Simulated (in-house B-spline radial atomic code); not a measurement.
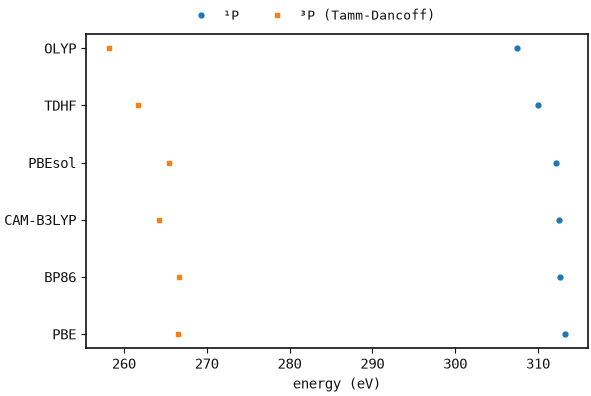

System: Dy⁵⁴⁺ in [Ne] 3s2. All runs are linear response, scalar-relativistic (spin-free X2C), without spin-orbit coupling, computed with an in-house B-spline radial code. The plot shows the lowest ¹P (full response) and ³P (Tamm-Dancoff) excitations, 3s→3p, by BP86, CAM-B3LYP, OLYP, PBE, PBEsol and TDHF.

Question: How do the methods compare?

Answer: The ¹P energy runs from 307.5 eV (OLYP) to 313.3 eV (PBE), the ³P energy from 258.2 eV (OLYP) to 266.6 eV (BP86). The gap between the two (full singlet less Tamm-Dancoff triplet) is smallest for BP86 (46.0 eV) and largest for OLYP (49.3 eV).

Cost: 6 timed runs behind this took 0.3 to 0.5 s of wall time each (median 0.35 s), on one thread of Intel Xeon Platinum 8488C (Sapphire Rapids). The hosts were shared with other jobs, which can slow a run.
